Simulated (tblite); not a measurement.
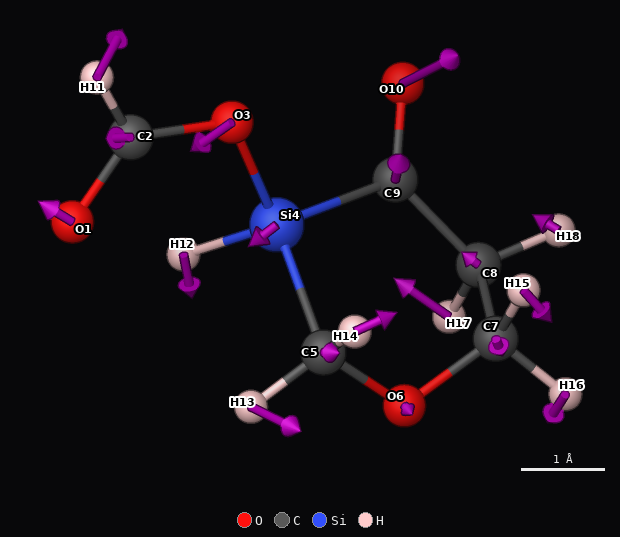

This is a relaxation of C$_{5}$H$_{8}$O$_{4}$Si. The starting structure is drawn; purple arrows show the displacements, 3 times their true length. The two geometries are superimposed by the best rigid fit.

Style: ball-and-stick. Shown at a tilt.

Level of theory: GFN2-xTB geometry optimisation, gas phase in tblite 0.8.0. 

Atoms of which element are displaced furthest, and by how much?

Oxygen: up to 0.54 Å, against 0.36 Å for hydrogen.

Describe the change and its energy.

After 101 geometry steps the energy has fallen by 0.804 eV. The largest move after the best rigid fit is that of O10, 0.54 Å. By element the largest moves are O 0.54 Å, H 0.36 Å, C 0.21 Å, Si 0.15 Å. Near-neighbour distances that change, for instance: O1–C2 1.272 → 1.192 Å, Si4–C9 1.842 → 1.919 Å, O3–Si4 1.738 → 1.662 Å, C2–O3 1.383 → 1.315 Å. Among the angles between lasting bonds that change: O3–C2–H11 122.0° → 110.9°, O3–Si4–C9 112.2° → 104.8°, Si4–C9–O10 119.5° → 125.9°. The run took 1.4 s on 1 thread of Arm Neoverse N1, with other jobs on the host.
